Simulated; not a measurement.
System: B₂AsN, space group P6/mmm (No. 191) (cell built by us, not taken from a database).

The given structure:
```
CELL_PARAMETERS angstrom
3.73527 0.00000 0.00000
-1.86763 3.23484 0.00000
0.00000 0.00000 3.73688
ATOMIC_POSITIONS crystal
B 0.33333 0.66667 0.00000
B 0.66667 0.33333 0.00000
As 0.00000 0.00000 0.00000
N 0.00000 0.00000 0.50000
```

Calculation: elastic stress-strain coefficients at zero temperature from small strains of the given cell, Voigt order xx yy zz yz xz xy, Cartesian axes of the cell vectors; plane waves with PAW datasets, Γ-centred k mesh. Level: LDA, no spin polarisation.

- wave cutoff: 420 eV
- k mesh: 15×15×12
- occupations: Fermi–Dirac
- smearing width: 0.15 eV
- ions: clamped
- strain amplitude: 0.005

What does the calculation give for the stiffness matrix in Voigt order?

Its least eigenvalue is negative (−72.8 GPa), so the crystal is mechanically unstable.

Stiffness matrix C (GPa), Voigt order:
```
       xx     yy     zz     yz     xz     xy
xx  118.1  190.9   24.8    0.0    0.0    0.0
yy  190.9  118.1   24.8    0.0    0.0    0.0
zz   24.7   24.7  426.1    0.0    0.0    0.0
yz    0.0    0.0    0.0  -46.1    0.0    0.0
xz    0.0    0.0    0.0    0.0  -46.1    0.0
xy    0.0    0.0    0.0    0.0    0.0  -36.4
```

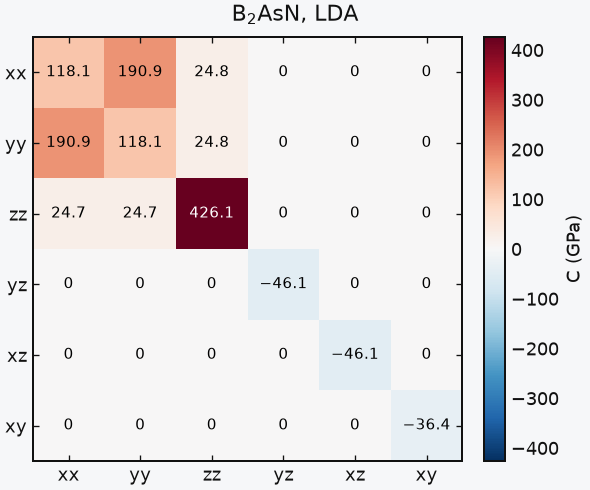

Caveats: metal sensitive to the k mesh.

Cost: the LDA elastic-constant run behind this (4 atoms in its input) needed 2.3 min of wall time on one thread (processor not recorded). The program was a development build.
